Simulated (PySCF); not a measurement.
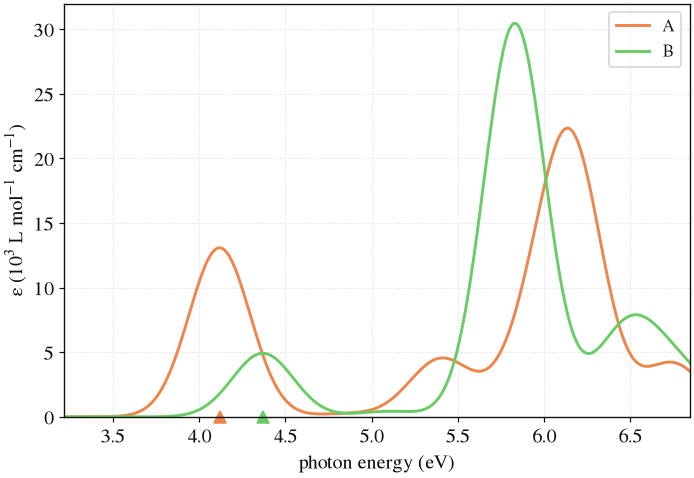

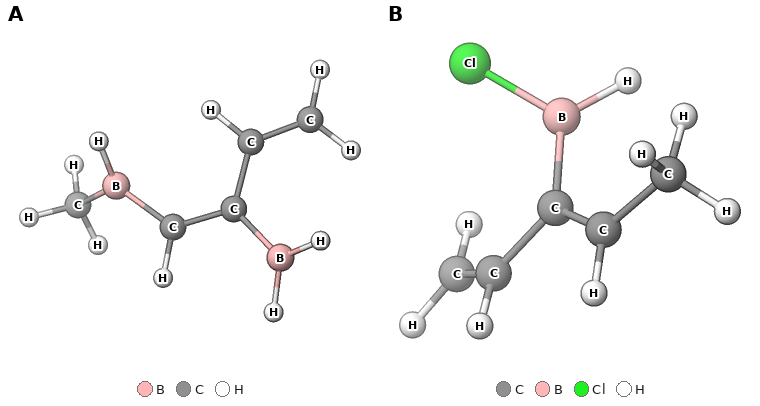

Related molecules: A is C₅H₁₀B₂, SMILES B/C(C=C)=C/BC; B is C₅H₈BCl, SMILES C=C/C(BCl)=C/C. Vertical TDDFT absorption, CAM-B3LYP/def2-SVPD in PySCF 2.14.0, at a GFN2-xTB geometry (no frequency check); Gaussians of 1/e half-width 0.25 eV, triangles mark S1, and the range ends where the computed states of one molecule run out.

How does the lowest singlet move?

A: 4.12 eV (f = 0.202, mainly HOMO → LUMO (96 %)); B: 4.37 eV (f = 0.076, mainly HOMO → LUMO (93 %)). From A to B it shifts 0.25 eV to the blue.

And the brightest state of each within the range drawn?

A: S6 at 6.16 eV, f = 0.31; B: S3 at 5.83 eV, f = 0.47.

Caveats, for all or some of the runs: core orbitals are frozen in the response; one conformer of a flexible molecule; the tight-binding geometry is rougher than a DFT one and adds to the error.

Cost: of two timed runs behind this (TDDFT CAM-B3LYP/def2-SVPD; inputs of 15 to 17 atoms), the shorter took 43 s of wall time and the longer 44 s, on one thread of Arm Neoverse V2. The hosts were shared, so the times are rough.
